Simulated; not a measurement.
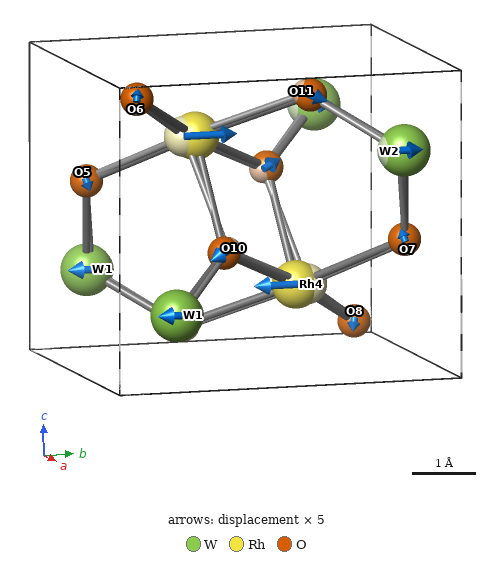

This is a relaxation of a crystal of RhWO4 (a generated structure, set up in P2/c). The starting structure is drawn faded, the final one solid; blue arrows show the displacements, 5 times their true length.

The picture is a ball-and-stick view of the cell of the calculation, seen slightly off an axis.

The start is a swapped structure.

Theory: DFT, PAW plane waves, PBE. Set-up: plane-wave cutoff 420 eV; k-point mesh 4 × 4 × 4; occupations gaussian; smearing width 0.0624 eV; no spin polarisation; atoms relaxed in a fixed cell; force threshold 0.03 eV/Å; at most 80 steps.

Q: Which element moves most?

A: Rhodium: up to 0.18 Å, against 0.08 Å for tungsten.

Q: Describe the change and its energy.

A: After 5 geometry steps the energy has fallen by 0.766 eV per cell of the calculation. The largest force component goes from 3.1 to 0.0095 eV/Å. The largest moves, 0.18 Å, are those of Rh atoms. By element the largest moves are Rh 0.18 Å, W 0.08 Å, O 0.07 Å. The cell doesn't change. Near-neighbour distances that change, for instance: O–Rh 2.002 → 2.113 Å, W–W 3.232 → 3.132 Å, O–Rh 2.170 → 2.087 Å, O–W 1.990 → 1.949 Å. Among the angles between lasting bonds that change: O–Rh–O 159.8° → 173.4°, O–Rh–O 104.4° → 97.4°, Rh–O–Rh 98.6° → 92.3°. The space group stays P2/c (No. 13).

Run time: the run behind this (12 atoms in its input) took 95 s (wall time) on 2 threads of Arm Neoverse V2, with a peak memory of 0.58 GiB. Launch command: `dft run input.yaml --threads 2 --pin off --max-ram 3584MiB --backend cpu --events-out ev --progress --plain --runs-dir out`. The host was shared, and the program was a development build.
